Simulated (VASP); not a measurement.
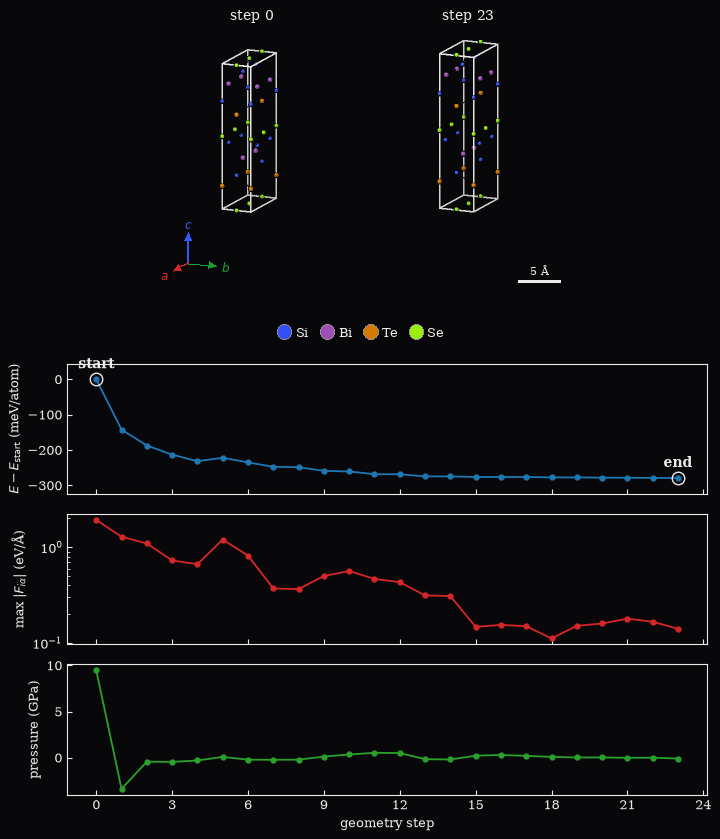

First and last geometry of a relaxation of a crystal of Si$_{3}$Bi$_{2}$TeSe$_{2}$ (a generated structure, set up in Amm2), with the history of the run. Style: ball-and-stick. Shown: the conventional cell (2 times the calculation's cell), slightly off an axis. Lengths and directions refer to the drawn axes.

The run lets cell and atoms move.

Level of theory: Kohn-Sham DFT of a periodic cell, PBE, VASP PAW PBE potentials, recommended (VASP 6.6.1).

Input
```
ALGO = Fast ; EDIFF = 1E-4
EDIFFG = -0.08 ; ENCUT = 520
GGA = PE ; IBRION = 2
ISIF = 3 ; ISMEAR = 0
LASPH = True ; LCHARG = False
LREAL = False ; LWAVE = False
NELM = 60 ; NSW = 24
PREC = Normal ; SIGMA = 0.15
```

Command:
```bash
cat potpaw_PBE.64/Si/POTCAR potpaw_PBE.64/Bi_d/POTCAR potpaw_PBE.64/Te/POTCAR potpaw_PBE.64/Se/POTCAR > POTCAR
mpirun -np 1 vasp_std > vasp.out
```

Question: Did the run converge, and what did it change?

Answer: The relaxation stopped without meeting its thresholds, so the last structure isn't shown to be converged. The atom that moves furthest relative to the cell is the Te atom (0.27 Å along +c). Largest moves by element: Te 0.27 Å, Si 0.22 Å, Bi 0.20 Å, Se 0.09 Å. Cell: a 7.544 → 7.148 Å (−5.2 %), b 3.772 → 4.475 Å (+18.6 %), c 17.990 → 19.128 Å (+6.3 %). Volume +19.5 %. Some distances before and after: Bi–Bi 3.772 → 3.174 Å, Se–Te 3.426 → 3.921 Å, Bi–Si 2.557 → 2.756 Å, Si–Te 2.406 → 2.598 Å. Among the angles between lasting bonds that change: Si–Se–Si 116.4° → 96.6°, Se–Si–Se 116.4° → 99.8°, Te–Si–Te 103.3° → 118.9°. The space group stays Amm2 (No. 38). After 23 geometry steps the energy has fallen by 279 meV per atom. Largest force component: 1.9 eV/Å at the start, 0.14 eV/Å at the end. Pressure: 9.47 GPa at the start and −0.09 GPa at the end. The volume changes by over a tenth within one run on a fixed set of plane waves, so the end point should be relaxed again from the new cell.

```json
{"step": "0", "E − E(0), meV/atom": "0.00", "largest force component, eV/Å": "1.9309", "pressure, GPa": "9.47", "volume, Å³/atom": "31.995"}
{"step": "1", "E − E(0), meV/atom": "-141.99", "largest force component, eV/Å": "1.2885", "pressure, GPa": "-3.38", "volume, Å³/atom": "41.562"}
{"step": "2", "E − E(0), meV/atom": "-187.03", "largest force component, eV/Å": "1.0952", "pressure, GPa": "-0.42", "volume, Å³/atom": "37.856"}
{"step": "3", "E − E(0), meV/atom": "-212.88", "largest force component, eV/Å": "0.7276", "pressure, GPa": "-0.45", "volume, Å³/atom": "37.854"}
{"step": "4", "E − E(0), meV/atom": "-231.36", "largest force component, eV/Å": "0.6654", "pressure, GPa": "-0.30", "volume, Å³/atom": "37.823"}
{"step": "5", "E − E(0), meV/atom": "-221.64", "largest force component, eV/Å": "1.2051", "pressure, GPa": "0.09", "volume, Å³/atom": "37.672"}
{"step": "6", "E − E(0), meV/atom": "-234.78", "largest force component, eV/Å": "0.8170", "pressure, GPa": "-0.21", "volume, Å³/atom": "37.789"}
{"step": "7", "E − E(0), meV/atom": "-247.31", "largest force component, eV/Å": "0.3712", "pressure, GPa": "-0.22", "volume, Å³/atom": "37.443"}
{"step": "8", "E − E(0), meV/atom": "-248.40", "largest force component, eV/Å": "0.3654", "pressure, GPa": "-0.20", "volume, Å³/atom": "37.323"}
{"step": "9", "E − E(0), meV/atom": "-258.76", "largest force component, eV/Å": "0.5014", "pressure, GPa": "0.12", "volume, Å³/atom": "36.700"}
{"step": "10", "E − E(0), meV/atom": "-260.44", "largest force component, eV/Å": "0.5640", "pressure, GPa": "0.35", "volume, Å³/atom": "36.316"}
{"step": "11", "E − E(0), meV/atom": "-268.13", "largest force component, eV/Å": "0.4672", "pressure, GPa": "0.53", "volume, Å³/atom": "36.428"}
{"step": "12", "E − E(0), meV/atom": "-268.23", "largest force component, eV/Å": "0.4322", "pressure, GPa": "0.51", "volume, Å³/atom": "36.419"}
{"step": "13", "E − E(0), meV/atom": "-274.38", "largest force component, eV/Å": "0.3143", "pressure, GPa": "-0.15", "volume, Å³/atom": "37.345"}
{"step": "14", "E − E(0), meV/atom": "-274.40", "largest force component, eV/Å": "0.3093", "pressure, GPa": "-0.19", "volume, Å³/atom": "37.290"}
{"step": "15", "E − E(0), meV/atom": "-275.96", "largest force component, eV/Å": "0.1473", "pressure, GPa": "0.22", "volume, Å³/atom": "37.159"}
{"step": "16", "E − E(0), meV/atom": "-275.96", "largest force component, eV/Å": "0.1544", "pressure, GPa": "0.30", "volume, Å³/atom": "37.166"}
{"step": "17", "E − E(0), meV/atom": "-275.96", "largest force component, eV/Å": "0.1496", "pressure, GPa": "0.20", "volume, Å³/atom": "37.162"}
{"step": "18", "E − E(0), meV/atom": "-277.18", "largest force component, eV/Å": "0.1115", "pressure, GPa": "0.09", "volume, Å³/atom": "37.440"}
{"step": "19", "E − E(0), meV/atom": "-277.23", "largest force component, eV/Å": "0.1510", "pressure, GPa": "0.03", "volume, Å³/atom": "37.492"}
{"step": "20", "E − E(0), meV/atom": "-277.82", "largest force component, eV/Å": "0.1598", "pressure, GPa": "0.03", "volume, Å³/atom": "37.642"}
{"step": "21", "E − E(0), meV/atom": "-278.24", "largest force component, eV/Å": "0.1794", "pressure, GPa": "-0.01", "volume, Å³/atom": "37.930"}
{"step": "22", "E − E(0), meV/atom": "-278.54", "largest force component, eV/Å": "0.1667", "pressure, GPa": "0.00", "volume, Å³/atom": "38.007"}
{"step": "23", "E − E(0), meV/atom": "-279.15", "largest force component, eV/Å": "0.1408", "pressure, GPa": "-0.09", "volume, Å³/atom": "38.237"}
```

Limits of the set-up: layers or molecules are held without a dispersion correction, so their spacing is unreliable.

The PBE cell relaxation behind this (8 atoms in its input) lasted 29 min of wall time on one MPI rank of Intel Xeon Platinum 8488C (Sapphire Rapids). The host was shared with other jobs, which can slow a run.
